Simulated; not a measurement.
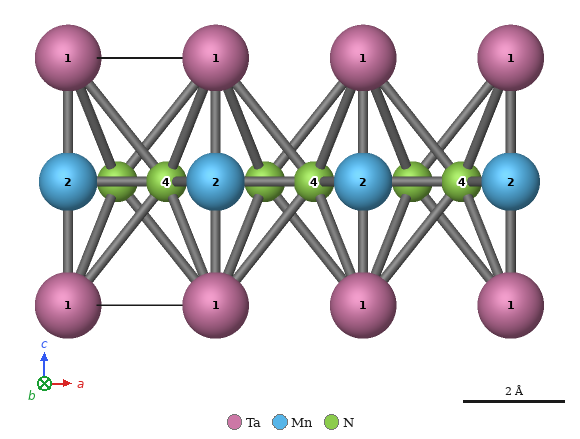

Starting structure of a crystal of TaMnN$_{2}$ (a generated structure, set up in P6/mmm). Style: ball-and-stick. Shown: the cell of the calculation, repeated 3 × 1 × 1 with one cell outlined, along the b axis.

Theory: DFT PBE, scalar-relativistic, plane waves, PAW.

The input:
```yaml
crystal:
  lattice:
    - [3.3837976689, 0.0, 0.0]
    - [-1.6918988345, 2.9304547426, 0.0]
    - [0.0, 0.0, 4.913566229]
  atoms:
    - { symbol: Ta, position: [0.0, 0.0, 0.0] }
    - { symbol: Mn, position: [0.0, 0.0, 0.5] }
    - { symbol: "N", position: [0.3333333333, 0.6666666667, 0.5] }
    - { symbol: "N", position: [0.6666666667, 0.3333333333, 0.5] }
basis:
  ecutwfc: 420
kpoints:
  mp_grid: { grid: [18, 18, 10] }
hamiltonian:
  xc: pbe
scf:
  occupations: { method: gaussian, width: 0.1 }
output:
  forces: true
  stress: true
  eigenvalues: true
relax:
  adjacent_minimum: "off"
  f_tol: 0.01
  max_steps: 80
  cell: { stress_tol: 0.05 }
```

Command:
```bash
dft run input.yaml --threads 1 --pin off --max-ram 2560MiB --backend cpu --events-out ev --progress --plain --runs-dir out
```

Q: What does the optimiser find from here?

A: Over 4 accepted moves (5 points after the start) the energy falls by 0.3 meV per atom. All forces vanish by symmetry, so only the cell relaxes. Pressure: 0.54 GPa at the start and 0.00 GPa at the end. The SCF was repeated once at an unchanged geometry on a basis and grid sized afresh for the cell, which shifted the energy by less than 0.05 meV per atom at most. No atom moves by more than 0.005 Å relative to the cell. Cell: a = b 3.384 → 3.392 Å (+0.3 %), c 4.914 → 4.892 Å (−0.4 %). Volume +0.1 %. Near-neighbour distances that change, for instance: Ta1–Mn2 2.457 → 2.446 Å, Ta1–Ta1 3.384 → 3.392 Å, Ta1–N3 3.139 → 3.134 Å, Mn2–N3 1.954 → 1.959 Å. The space group stays P6/mmm (No. 191). Cost: 120 s on 1 thread of Intel(R) Xeon(R) Processor @ 2.70GHz (shared host), peak memory 0.54 GiB.

The structure at the end:

```
Ta Mn N
1.0
     3.39247    0.00000    0.00000
    -1.69624    2.93797    0.00000
     0.00000    0.00000    4.89187
Ta Mn N
1 1 2
Direct
  0.00000 0.00000 0.00000
  0.00000 0.00000 0.50000
  0.33333 0.66667 0.50000
  0.66667 0.33333 0.50000
```
